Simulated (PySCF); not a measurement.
## Electronic structure of C8H9BF2S in real space

```yaml
atoms:
  - { symbol: F, position_ang: [5.0926, 0.5355, 0.5247] }
  - { symbol: B, position_ang: [3.8878, 0.9197, 0.9118] }
  - { symbol: F, position_ang: [3.8261, 1.8486, 1.8512] }
  - { symbol: C, position_ang: [2.6303, 0.3080, 0.2891] }
  - { symbol: C, position_ang: [2.5586, -0.6459, -0.7096] }
  - { symbol: C, position_ang: [1.2345, -0.9806, -1.0717] }
  - { symbol: C, position_ang: [0.2859, -0.2832, -0.3507] }
  - { symbol: C, position_ang: [-1.1939, -0.3783, -0.4410] }
  - { symbol: C, position_ang: [-2.0262, -0.7449, 0.8150] }
  - { symbol: C, position_ang: [-3.1134, 0.2315, 0.3329] }
  - { symbol: C, position_ang: [-2.0532, 0.9047, -0.5562] }
  - { symbol: S, position_ang: [1.0405, 0.7844, 0.7718] }
  - { symbol: H, position_ang: [3.4496, -1.0842, -1.1625] }
  - { symbol: H, position_ang: [0.9693, -1.7108, -1.8378] }
  - { symbol: H, position_ang: [-1.4398, -1.0683, -1.2634] }
  - { symbol: H, position_ang: [-1.5282, -0.3826, 1.7279] }
  - { symbol: H, position_ang: [-2.2869, -1.8043, 0.9559] }
  - { symbol: H, position_ang: [-3.6180, 0.8513, 1.0879] }
  - { symbol: H, position_ang: [-3.8816, -0.2802, -0.2668] }
  - { symbol: H, position_ang: [-1.5653, 1.7461, -0.0391] }
  - { symbol: H, position_ang: [-2.3365, 1.2350, -1.5666] }
```

Geometry: PBE0-D3(BJ)/def2-SVP.

Level of theory: CAM-B3LYP/def2-SVPD, SCF density, gas phase in PySCF 2.14.0.

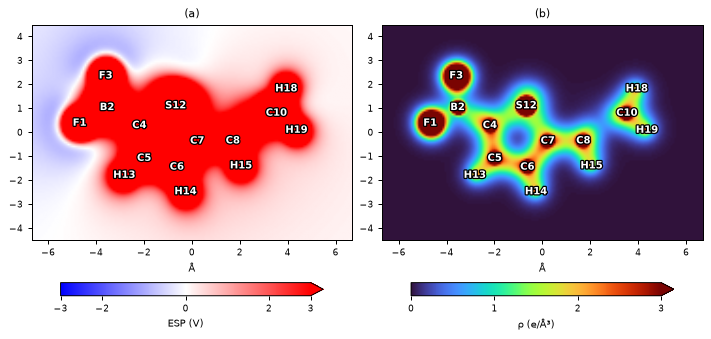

Figure 1. (a) electrostatic potential; (b) total electron density on the plane of atoms B2, C4 and C5.

What do the fields say about this system?

Answer. Atoms in the plane: F, B, C, S and H.
B–F (1.32 Å): the density is about 2.2 e/Å³ at the midpoint.
C–C (1.38 Å): ρ is about 2.1 e/Å³ halfway.
C–B (1.53 Å): ρ at the midpoint is about 1.5 e/Å³.
C–S (1.72 Å): ρ is about 1.5 e/Å³ halfway.
C–H (1.09 Å): ρ is about 2 e/Å³ halfway.
In this plane, outside the dense part of the molecule, the potential is most negative (−0.9 V) near F3.

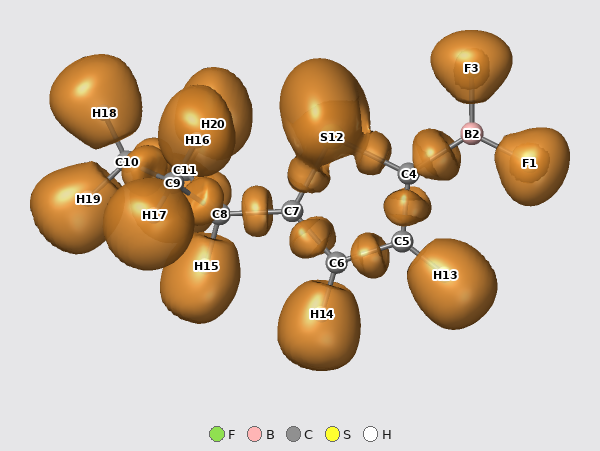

Figure 2. Isosurface of the electron localisation function at 0.75 (orange), seen at an oblique angle. Core shells and regions of very low density are left out.

Describe the localisation domains.

Answer. At this value the surface marks out one region between bonded B–C atoms (shared pairs), eight regions between bonded C–C atoms (shared pairs), nine regions around hydrogen nuclei, two regions on F in which the atom's valence shell and bonds are merged and one region on S in which the atom's valence shell and bonds are merged. Profiles from the grid: B–F (1.32 Å): the ELF peaks at about 0.85 between the atoms; a shared but strongly polarised pair. C–C (1.38 Å): the ELF peaks at about 0.95 between the atoms (a covalent bond).

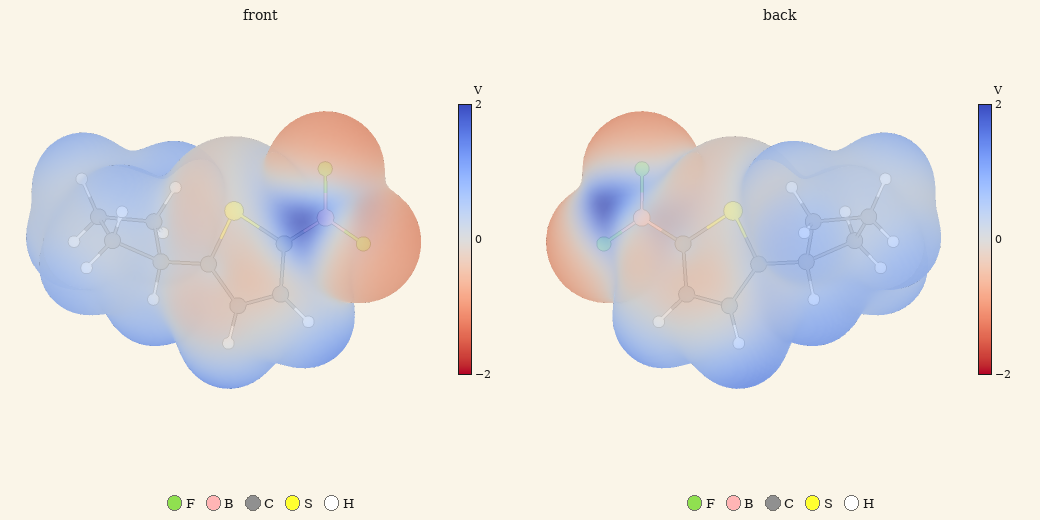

Figure 3. The molecular electrostatic potential painted on the density surface at 0.002 e/bohr³, seen from the front and from behind; red is negative and blue positive.

Which sites attract a positive test charge, and which a negative one?

Answer. A positive charge is drawn to the negative regions and a negative charge to the positive ones. The most negative region (about −0.9 V) lies over F1 and F3, the most positive (about +1.5 V) over B2.

What dipole moment does the calculation give?

Answer. Its dipole moment is 3.53 D.

The TDDFT CAM-B3LYP/def2-SVPD run behind this (21 atoms in its input) took 3.1 min of wall time on one thread of Arm Neoverse V2, with a peak memory of 2 GiB. The host was shared with other jobs, which can slow a run.
